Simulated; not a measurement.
# Si_Ga in GaN (F-43m), charge +1

Wanted: the geometry of Si_Ga at charge +1 in GaN (F-43m), and the states that it brings. We take a cell of 54 host atoms with 1 Ga taken out and 1 Si put in.

Method: plane-wave PAW DFT, r2SCAN; relaxation and single points of a defect supercell at fixed charge in a uniform background.

## Step 1: Set-up

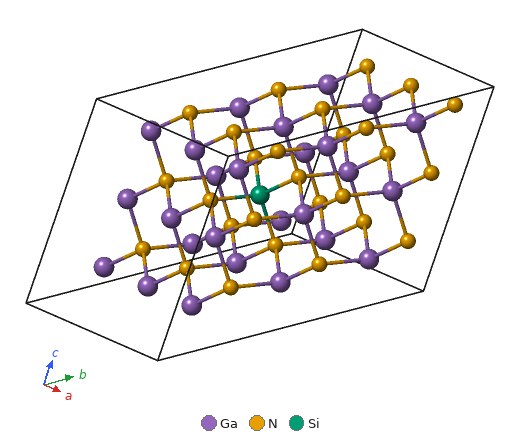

Start, viewed slightly off an axis; gallium purple, nitrogen orange, silicon teal.

The cell holds 54 atoms: 26 Ga, 27 N and 1 Si. Its edges and angles: a = 9.542 Å, b = 9.542 Å, c = 9.542 Å, α = 60.0°, β = 60.0°, γ = 60.0°. It derives from GaN (space group F-43m). Nearest the centre at fractional (0.333, 0.667, 0.667): Si35 at 0.00 Å, N30 at 1.95 Å, N18 at 1.95 Å, N34 at 1.95 Å, N36 at 1.95 Å, Ga33 at 3.18 Å, Ga51 at 3.18 Å, Ga29 at 3.18 Å. The cell carries charge +1.

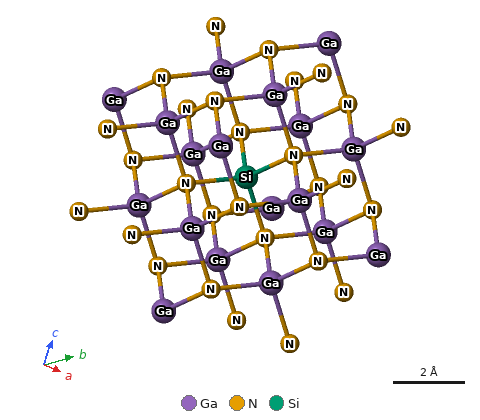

The atoms within 5 Å of the centre.

Coordinates:

```xyz
54
Lattice="0.0000 6.7473 6.7473 6.7473 0.0000 6.7473 6.7473 6.7473 0.0000" Properties=species:S:1:pos:R:3 pbc="T T T"
Ga    0.0000    0.0000    0.0000
N     1.1245    1.1245    1.1245
Ga    2.2491    2.2491    0.0000
N     3.3736    3.3736    1.1245
Ga    4.4982    4.4982    0.0000
N     5.6227    5.6227    1.1245
Ga    2.2491    0.0000    2.2491
N     3.3736    1.1245    3.3736
Ga    4.4982    2.2491    2.2491
N     5.6227    3.3736    3.3736
Ga    6.7473    4.4982    2.2491
N     7.8718    5.6227    3.3736
Ga    4.4982    0.0000    4.4982
N     5.6227    1.1245    5.6227
Ga    6.7473    2.2491    4.4982
N     7.8718    3.3736    5.6227
Ga    8.9964    4.4982    4.4982
N    10.1209    5.6227    5.6227
Ga    0.0000    2.2491    2.2491
N     1.1245    3.3736    3.3736
Ga    2.2491    4.4982    2.2491
N     3.3736    5.6227    3.3736
Ga    4.4982    6.7473    2.2491
N     5.6227    7.8718    3.3736
Ga    2.2491    2.2491    4.4982
N     3.3736    3.3736    5.6227
Ga    4.4982    4.4982    4.4982
N     5.6227    5.6227    5.6227
Ga    6.7473    6.7473    4.4982
N     7.8718    7.8718    5.6227
Ga    4.4982    2.2491    6.7473
N     5.6227    3.3736    7.8718
Ga    6.7473    4.4982    6.7473
N     7.8718    5.6227    7.8718
Si    8.9964    6.7473    6.7473
N    10.1209    7.8718    7.8718
Ga    0.0000    4.4982    4.4982
N     1.1245    5.6227    5.6227
Ga    2.2491    6.7473    4.4982
N     3.3736    7.8718    5.6227
Ga    4.4982    8.9964    4.4982
N     5.6227   10.1209    5.6227
Ga    2.2491    4.4982    6.7473
N     3.3736    5.6227    7.8718
Ga    4.4982    6.7473    6.7473
N     5.6227    7.8718    7.8718
Ga    6.7473    8.9964    6.7473
N     7.8718   10.1209    7.8718
Ga    4.4982    4.4982    8.9964
N     5.6227    5.6227   10.1209
Ga    6.7473    6.7473    8.9964
N     7.8718    7.8718   10.1209
Ga    8.9964    8.9964    8.9964
N    10.1209   10.1209   10.1209
```

Screening for the image-charge correction: ε∞ = 6.00, ε0 = 10.56, computed on the host (DFPT, PBEsol, on the r2SCAN cell), and a cell off the functional's own equilibrium shifts the ionic part.

The cell's shortest repeat is 9.5 Å.

## Step 2: Relaxing the atoms, r2SCAN

Random displacements of about 0.05 Å break the site symmetry at the start, so that the relaxation can reach a distorted minimum if there is one. Forces are taken on a 2×2×2 shifted mesh. The cell holds 1 electron fewer than the neutral one, with a uniform background that keeps it neutral on the whole.

Contents of qp1.relax/input.yaml:

```yaml
crystal:
  lattice:
    - [0.0, 6.74729083, 6.74729083]
    - [6.74729083, 0.0, 6.74729083]
    - [6.74729083, 6.74729083, 0.0]
  atoms:
    - { symbol: Ga, position: [0.0, 0.0, 0.0] }
    - { symbol: "N", position: [0.08333333, 0.08333333, 0.08333333] }
    - { symbol: Ga, position: [0.0, 0.0, 0.33333333] }
    - { symbol: "N", position: [0.08333333, 0.08333333, 0.41666667] }
    - { symbol: Ga, position: [0.0, 0.0, 0.66666667] }
    - { symbol: "N", position: [0.08333333, 0.08333333, 0.75] }
    - { symbol: Ga, position: [0.0, 0.33333333, 0.0] }
    - { symbol: "N", position: [0.08333333, 0.41666667, 0.08333333] }
    - { symbol: Ga, position: [0.0, 0.33333333, 0.33333333] }
    - { symbol: "N", position: [0.08333333, 0.41666667, 0.41666667] }
    - { symbol: Ga, position: [0.0, 0.33333333, 0.66666667] }
    - { symbol: "N", position: [0.08333333, 0.41666667, 0.75] }
    - { symbol: Ga, position: [0.0, 0.66666667, 0.0] }
    - { symbol: "N", position: [0.08333333, 0.75, 0.08333333] }
    - { symbol: Ga, position: [0.0, 0.66666667, 0.33333333] }
    - { symbol: "N", position: [0.08333333, 0.75, 0.41666667] }
    - { symbol: Ga, position: [0.0, 0.66666667, 0.66666667] }
    - { symbol: "N", position: [0.08333333, 0.75, 0.75] }
    - { symbol: Ga, position: [0.33333333, 0.0, 0.0] }
    - { symbol: "N", position: [0.41666667, 0.08333333, 0.08333333] }
    - { symbol: Ga, position: [0.33333333, 0.0, 0.33333333] }
    - { symbol: "N", position: [0.41666667, 0.08333333, 0.41666667] }
    - { symbol: Ga, position: [0.33333333, 0.0, 0.66666667] }
    - { symbol: "N", position: [0.41666667, 0.08333333, 0.75] }
    - { symbol: Ga, position: [0.33333333, 0.33333333, 0.0] }
    - { symbol: "N", position: [0.41666667, 0.41666667, 0.08333333] }
    - { symbol: Ga, position: [0.33333333, 0.33333333, 0.33333333] }
    - { symbol: "N", position: [0.41666667, 0.41666667, 0.41666667] }
    - { symbol: Ga, position: [0.33333333, 0.33333333, 0.66666667] }
    - { symbol: "N", position: [0.41666667, 0.41666667, 0.75] }
    - { symbol: Ga, position: [0.33333333, 0.66666667, 0.0] }
    - { symbol: "N", position: [0.41666667, 0.75, 0.08333333] }
    - { symbol: Ga, position: [0.33333333, 0.66666667, 0.33333333] }
    - { symbol: "N", position: [0.41666667, 0.75, 0.41666667] }
    - { symbol: Si, position: [0.33333333, 0.66666667, 0.66666667] }
    - { symbol: "N", position: [0.41666667, 0.75, 0.75] }
    - { symbol: Ga, position: [0.66666667, 0.0, 0.0] }
    - { symbol: "N", position: [0.75, 0.08333333, 0.08333333] }
    - { symbol: Ga, position: [0.66666667, 0.0, 0.33333333] }
    - { symbol: "N", position: [0.75, 0.08333333, 0.41666667] }
    - { symbol: Ga, position: [0.66666667, 0.0, 0.66666667] }
    - { symbol: "N", position: [0.75, 0.08333333, 0.75] }
    - { symbol: Ga, position: [0.66666667, 0.33333333, 0.0] }
    - { symbol: "N", position: [0.75, 0.41666667, 0.08333333] }
    - { symbol: Ga, position: [0.66666667, 0.33333333, 0.33333333] }
    - { symbol: "N", position: [0.75, 0.41666667, 0.41666667] }
    - { symbol: Ga, position: [0.66666667, 0.33333333, 0.66666667] }
    - { symbol: "N", position: [0.75, 0.41666667, 0.75] }
    - { symbol: Ga, position: [0.66666667, 0.66666667, 0.0] }
    - { symbol: "N", position: [0.75, 0.75, 0.08333333] }
    - { symbol: Ga, position: [0.66666667, 0.66666667, 0.33333333] }
    - { symbol: "N", position: [0.75, 0.75, 0.41666667] }
    - { symbol: Ga, position: [0.66666667, 0.66666667, 0.66666667] }
    - { symbol: "N", position: [0.75, 0.75, 0.75] }
  host:
    repeats: [3, 3, 3]
    atoms:
      - { symbol: Ga, position: [0.0, 0.0, 0.0] }
      - { symbol: "N", position: [0.25, 0.25, 0.25] }
total_charge: 1
basis:
  ecutwfc: 500
  xc_grid: 2
hamiltonian:
  xc: r2scan
  pseudopotentials: { kind: paw, paw: { folder: soft_1 } }
kpoints:
  mp_grid: { grid: [2, 2, 2], shift: [0.5, 0.5, 0.5] }
scf:
  occupations: { method: fixed }
  max_iter: 60
output:
  forces: true
  charged_corrections:
    epsilon: 6.0
    static_epsilon: 10.56
    defect_position: [0.333333, 0.666667, 0.666667]
relax:
  f_tol: 0.02
  max_steps: 80
  random_displacement: { amplitude: 0.05, seed: 5163 }
checkpoint:
  write: "../qp1.relax.run"
  compress: false
  write_wavefunctions: true
  write_every: 100000
```

Run with:

```
$ dft run input.yaml --threads 4 --pin off --max-ram 15073MiB --backend cpu --events-out ev --progress --plain --runs-dir out
```

Numbers of over 12 decimals in the logs are rounded to 6 here.

The log of the run:

```text
[... repeated set-up lines and file paths are left out, and long positions are rounded to six places ...]
Engine: dft, aarch64-unknown-linux-gnu
Pseudopotentials: kind: paw
Pseudopotential: Ga, paw, valence charge 13, recommended cutoff 500 eV (meta_gga), soft_1/Ga.paw
Pseudopotential: N, paw, valence charge 5, recommended cutoff 500 eV (meta_gga), soft_1/N.paw
Pseudopotential: Si, paw, valence charge 4, recommended cutoff 500 eV (meta_gga), soft_1/Si.paw
Functional definition: r2SCAN
  parameter k0 = 0.174
  parameter k1 = 0.065
  parameter a1 = 4.9479
  exchange = r2scan_x(k0 = k0, k1 = k1, a1 = a1)
  correlation = r2scan_c
Crystal: 54 atoms, lattice volume = 614.353 Å³
Basis set: ecut = 500 eV, 15593 PW (Γ), exchange–correlation on 144×144×144 points (8 copies of the dense FFT grid, shifted against one another)
Bands: 292, of which v1, the nominal top of the filled ones, is band 238 counted from 1 (237 counted from 0)
Symmetry: 1 space group operations
k-points: 4 of 8 (time reversal used)
Non-local potential: Ga, projectors of the file, l = 0: 2, l = 1: 2, l = 2: 3, l = 3: 1
Non-local potential: N, projectors of the file, l = 0: 2, l = 1: 2, l = 2: 1
Non-local potential: Si, projectors of the file, l = 0: 2, l = 1: 2, l = 2: 1
PAW form: soft (Blöchl's): semilocal exchange-correlation on the pseudo side does not see the compensation charge
PAW frozen core: Ga, regenerated for the run's functional (the file was generated under x = pbe(κ = 0.804, μ = 0.219515), c = pbe(β = 0.066725))
PAW frozen core: N, regenerated for the run's functional (the file was generated under x = pbe(κ = 0.804, μ = 0.219515), c = pbe(β = 0.066725))
PAW frozen core: Si, regenerated for the run's functional (the file was generated under x = pbe(κ = 0.804, μ = 0.219515), c = pbe(β = 0.066725))
PAW one-centre angular grid: Ga, 590 points (default); XC on 160 Gauss nodes
PAW one-centre angular grid: N, 302 points (default); XC on 160 Gauss nodes
PAW one-centre angular grid: Si, 302 points (default); XC on 160 Gauss nodes
Initial density: superposition of atomic densities (chi_scale 0.1, normalization cell, long waves kept (reshape's long-wave potential 0.10 eV rms))
Initial wavefunctions: pseudopotential atomic-orbital guess
Functional: x = r2scan, c = r2scan; τ floored in thin density (d = 2e-4 eV/Å³)
SCF iter   1: F=—  HF=-109637.578185 eV  |F-HF|=—  |Δ(HF+E_count)|=         —  Δρ=1.22e-1  dr2=7.50e1  dr2_τ=7.70e0  ethr=3.10e-3  ⟨swp⟩=4.0  Hψ=3228  notcnv=0  defer=194
preconditioner: auto → Resta (q_TF=auto, 2.615 Å⁻¹)  ε∞=4.3  [insulator: Δε(μ)=3.406 eV  Ē_g=17.960 eV  n_scr=168 (ndim 8)  ℏωp=32.7 eV  f_vac=0.000  ε∞_Penn≈4.3]
SCF iter   2: F=—  HF=-109620.644861 eV  |F-HF|=—  |Δ(HF+E_count)|=    1.69e1  Δρ=5.34e-2  dr2=1.05e1  dr2_τ=1.05e0  ethr=3.10e-3  ⟨swp⟩=3.0  Hψ=2260  notcnv=0  defer=205
SCF iter   3: F=—  HF=-109621.055183 eV  |F-HF|=—  |Δ(HF+E_count)|=   4.10e-1  Δρ=1.84e-2  dr2=1.65e0  dr2_τ=1.10e-1  ethr=2.21e-3  ⟨swp⟩=2.8  Hψ=1312  notcnv=0  defer=203
SCF iter   4: F=—  HF=-109620.935897 eV  |F-HF|=—  |Δ(HF+E_count)|=   1.19e-1  Δρ=4.27e-3  dr2=6.59e-2  dr2_τ=3.19e-3  ethr=3.47e-4  ⟨swp⟩=3.2  Hψ=2160  notcnv=0  defer=208
SCF iter   5: F=—  HF=-109620.979249 eV  |F-HF|=—  |Δ(HF+E_count)|=   4.34e-2  Δρ=1.53e-3  dr2=1.50e-2  dr2_τ=1.92e-3  ethr=1.39e-5  ⟨swp⟩=3.0  Hψ=2014  notcnv=0  defer=208
SCF iter   6: F=—  HF=-109620.974891 eV  |F-HF|=—  |Δ(HF+E_count)|=   4.36e-3  Δρ=3.56e-4  dr2=8.58e-4  dr2_τ=5.12e-5  ethr=3.16e-6  ⟨swp⟩=2.0  Hψ=1935  notcnv=0  defer=208
SCF iter   7: F=—  HF=-109620.975060 eV  |F-HF|=—  |Δ(HF+E_count)|=   1.69e-4  Δρ=1.26e-4  dr2=7.41e-5  dr2_τ=6.50e-6  ethr=1.80e-7  ⟨swp⟩=2.0  Hψ=2071  notcnv=0  defer=208
SCF iter   8: F=—  HF=-109620.975089 eV  |F-HF|=—  |Δ(HF+E_count)|=   2.85e-5  Δρ=5.22e-5  dr2=1.26e-5  dr2_τ=1.15e-6  ethr=2.10e-9  ⟨swp⟩=4.0  Hψ=4040  notcnv=0
SCF iter   9: F=-109620.975091 eV  HF=-109620.975092 eV  |F-HF|=4.68e-7  |Δ(HF+E_count)|=   2.82e-6  Δρ=1.63e-5  dr2=1.70e-6  dr2_τ=1.17e-7  ethr=2.10e-9  ⟨swp⟩=4.0  Hψ=3665  notcnv=0
SCF 1 converged in 9 iterations: F = -109620.975091 eV  dr2 = 1.70e-6
  greatest PAW one-centre occupation: 0.994 electrons in one spin orbital (limit 2), on the Ga atom at site 24 (counted from 0), in its partial waves of l = 2
relax step   1: F+E_penalty+E_count = -109620.97509107 eV  Δ(F+E_penalty+E_count) = +0.000e0 eV  max|allowed force component| = 2.901e0 eV/Å  Δτ_max = 0.0000 Å  (9 SCF iters, dr2 threshold 1.00e-5 eV, accepted)
[... the SCF cycles and remarks between the steps are left out from here to the last step ...]
relax step   2: F+E_penalty+E_count = -109622.61599963 eV  Δ(F+E_penalty+E_count) = -1.641e0 eV  max|allowed force component| = 1.702e0 eV/Å  Δτ_max = 0.0831 Å  (6 SCF iters, dr2 threshold 1.00e-4 eV, accepted)
relax step   3: F+E_penalty+E_count = -109623.23913080 eV  Δ(F+E_penalty+E_count) = -6.231e-1 eV  max|allowed force component| = 1.090e-1 eV/Å  Δτ_max = 0.0753 Å  (6 SCF iters, dr2 threshold 1.00e-4 eV, accepted)
relax step   4: F+E_penalty+E_count = -109623.24446672 eV  Δ(F+E_penalty+E_count) = -5.336e-3 eV  max|allowed force component| = 2.314e-2 eV/Å  Δτ_max = 0.0105 Å  (6 SCF iters, dr2 threshold 7.42e-7 eV, accepted)
SCF iter   1: F=—  HF=-109623.244670 eV  |F-HF|=—  |Δ(HF+E_count)|=         —  Δρ=2.52e-4  dr2=1.80e-4  dr2_τ=3.24e-4  ethr=3.73e-7  ⟨swp⟩=4.0  Hψ=2632  notcnv=0  defer=208
SCF iter   2: F=—  HF=-109623.244768 eV  |F-HF|=—  |Δ(HF+E_count)|=   9.80e-5  Δρ=1.27e-4  dr2=4.29e-5  dr2_τ=5.45e-7  ethr=3.77e-8  ⟨swp⟩=2.0  Hψ=2141  notcnv=0  defer=193
SCF iter   3: F=—  HF=-109623.244712 eV  |F-HF|=—  |Δ(HF+E_count)|=   5.53e-5  Δρ=1.81e-5  dr2=2.81e-6  dr2_τ=1.81e-7  ethr=9.01e-9  ⟨swp⟩=2.0  Hψ=1927  notcnv=0  defer=193
SCF iter   4: F=—  HF=-109623.244712 eV  |F-HF|=—  |Δ(HF+E_count)|=   1.02e-7  Δρ=1.03e-5  dr2=5.88e-7  dr2_τ=7.47e-8  ethr=5.91e-10  ⟨swp⟩=2.0  Hψ=1927  notcnv=0  defer=193
SCF iter   5: F=—  HF=-109623.244712 eV  |F-HF|=—  |Δ(HF+E_count)|=   5.99e-8  Δρ=3.74e-6  dr2=1.03e-7  dr2_τ=3.01e-9  ethr=1.24e-10  ⟨swp⟩=2.0  Hψ=1927  notcnv=0  defer=193
SCF iter   6: F=-109623.244712 eV  HF=-109623.244712 eV  |F-HF|=2.19e-8  |Δ(HF+E_count)|=   6.93e-9  Δρ=1.71e-6  dr2=1.77e-8  dr2_τ=2.68e-9  ethr=2.10e-11  ⟨swp⟩=4.0  Hψ=3108  notcnv=0
SCF 5 converged in 6 iterations: F = -109623.244712 eV  dr2 = 1.77e-8
relax step   5: F+E_penalty+E_count = -109623.24471224 eV  Δ(F+E_penalty+E_count) = -2.455e-4 eV  max|allowed force component| = 2.062e-3 eV/Å  Δτ_max = 0.0021 Å  (6 SCF iters, accepted)
NSCF: frozen V_eff on 4 k-points
the band table was solved once a step of the walk had ended and its energy, with any forces and stress, was formed, with the checks that follow a solve (4552 applications of the Hamiltonian). They found nothing against the state; [...]
iter 1 solved again at ethr=3.72e-12 eV; its pass at ethr=3.10e-3 eV (dr2=1.77e-8 eV) is discarded
SCF iter   1: F=—  HF=-109623.244712 eV  |F-HF|=—  |Δ(HF+E_count)|=         —  Δρ=1.71e-6  dr2=1.77e-8  dr2_τ=2.68e-9  ethr=3.72e-12  ⟨swp⟩=2.0  Hψ=4174  notcnv=0
SCF iter   2: F=-109623.244712 eV  HF=-109623.244712 eV  |F-HF|=4.07e-10  |Δ(HF+E_count)|=   5.97e-9  Δρ=5.26e-7  dr2=2.06e-9  dr2_τ=4.07e-10  ethr=3.72e-12  ⟨swp⟩=3.0  Hψ=3088  notcnv=0
SCF 6 converged in 2 iterations: F = -109623.244712 eV  dr2 = 2.06e-9
NSCF: frozen V_eff on 4 k-points
the band table was solved once a step of the walk had ended and its energy, with any forces and stress, was formed, with the checks that follow a solve (3586 applications of the Hamiltonian). They found nothing against the state; [...]
SCF converged after 2 iterations
Free energy (F): -109623.244712 eV
Harris-Foulkes:  -109623.244712 eV  (|F-HF|=4.07e-10)
Internal energy: -109623.244712 eV  (E = F + TS)
E sigma→0 (E₀):  -109623.244712 eV
Fermi energy:    9.260107 eV
--- Per-component energies (eV) ---
  E_band       = -409.544791
  E_kinetic    = 6407.160796
  E_local      = -37542.203988  (includes V_loc(G=0)·N_el)
  E_nonlocal   = -1326.653605
  E_hartree    = 23692.531822
  E_xc         = -3112.702394
  E_vxc        = -3759.265203  (∫ρ·V_xc dr)
  E_paw        = -56324.532293  (= ΣΔE_a)
  E_vpaw       = -11778.316859  (= ΣTr[D̂ρ^β])
  E_aug_tail   = 0.000497  (compensation charges beyond the density's cutoff)
  E_vtau       = 204.670572  (kinetic-family band-sum trace: ∫τ·v_τ [+ j·A + Jᵃ·Aᵃ] dr)
  E_ewald      = -41398.991165
  E_core_change = -17.854382  (= ΣΔE_core)
  E_smearing   = -0.000000  (= −TS)
  E_closure    = 0.000000  (closes the sum)
  E_deformation_potential = 18.004581  (in the stress; not in F)
  Σ components = -109623.244712   (vs F -109623.244712, Δ=0.00e0)
--- Forces (eV/Å), atoms counted from 1 ---
  atom   1  Ga    -0.00001560    -0.00009376     0.00007410
  atom   2  N      0.00007451    -0.00007131    -0.00004520
  [... 14 atoms left out ...]
  atom  17  Ga    -0.00006276    -0.00020890    -0.00012905
  atom  18  N     -0.00102745    -0.00139229     0.00023119
  [... 6 atoms left out ...]
  atom  25  Ga     0.00007373     0.00014619    -0.00024581
  [... 3 atoms left out ...]
  atom  29  Ga    -0.00019731    -0.00009818    -0.00010297
  atom  30  N     -0.00064896    -0.00058088     0.00044693
  [... 2 atoms left out ...]
  atom  33  Ga    -0.00052614    -0.00048829     0.00007628
  atom  34  N      0.00092618     0.00052510    -0.00200451
  atom  35  Si     0.00056796     0.00067688    -0.00085058
  atom  36  N      0.00048753     0.00116742     0.00156803
  [... 10 atoms left out ...]
  atom  47  Ga    -0.00014194    -0.00012183     0.00016961
  [... 7 atoms left out ...]
  max |Σ_I F_I| component: 2.94e-3 eV/Å
--- Charged-cell corrections in eV (Makov–Payne, q = +1.000 e, ε = 10.560) ---
  F (periodic)     = -109623.244712  (uncorrected; the corrections below are reported, never added to it)
  E_corr1          = +0.231646  (monopole, q²α_M/2εL)
  F Makov-Payne    = -109623.013066  (F + E_corr1; no measured alignment; for a localised charge, not one spread in a band: unchecked)
  no potential alignment in this run, which stands beside a crystal: run the host's input off dft write-host-input, and read the two finished runs by dft place-levels (neither reads a slab, a wire or a sheet, whose cell leaves a vacuum)
--- Band table (eV) ---
  k-point 0: bands = ["-7.5788", "-7.0286", "-6.7451", "-6.6127", [... 284 left out ...] "18.5866", "18.8628", "18.9787", "19.7957"]
  k-point 1: bands = ["-7.5065", "-7.0132", "-6.8540", "-6.7276", [... 284 left out ...] "18.4252", "18.5362", "19.0156", "19.1672"]
  [... further k-points left out ...]
--- Relaxed structure (5 steps of the walk, 5 accepted, 0 SCFs on fresh bases) ---
  F+E_penalty+E_count = -109623.24471224 eV   max|allowed force component| = 2.062e-3 eV/Å
  atoms:
    - { symbol: Ga, position: [-0.000490, 0.000187, 0.000871] }
    - { symbol: N, position: [0.083324, 0.082999, 0.083682] }
    [... 14 atoms left out ...]
    - { symbol: Ga, position: [0.001808, 0.664920, 0.665607] }
    - { symbol: N, position: [0.103460, 0.742952, 0.743644] }
    [... 6 atoms left out ...]
    - { symbol: Ga, position: [0.332001, 0.334739, 0.001338] }
    [... 3 atoms left out ...]
    - { symbol: Ga, position: [0.331999, 0.334729, 0.665604] }
    - { symbol: N, position: [0.410031, 0.436379, 0.743639] }
    [... 2 atoms left out ...]
    - { symbol: Ga, position: [0.331998, 0.664918, 0.335417] }
    - { symbol: N, position: [0.410045, 0.742961, 0.437043] }
    - { symbol: Si, position: [0.333380, 0.666299, 0.666966] }
    - { symbol: N, position: [0.410004, 0.742932, 0.743614] }
    [... 10 atoms left out ...]
    - { symbol: Ga, position: [0.667735, 0.334740, 0.665606] }
    [... 7 atoms left out ...]
```

The job ended after 5.2 min (4 threads of Arm Neoverse V1, shared host; peak memory 5.1 GiB; 20 min of CPU time).

[end of part 1 of 2]

[Logs are printed without paths, hosts, clocks, repeated set-up lines and the standing remarks that a program may print on its own settings, such as how far it seeks lower states.]

[Hosts, paths, dates, database ids (printed as entryN), source tags and the programs' standing remarks are cut or masked in the printed files.]

[A defect's name tells the site on which it was built; relaxed atoms can leave that site.]

[For some hosts the program warned that the k-mesh of the response run may be too coarse for force constants and the static dielectric constant; such warnings are not shown here.]
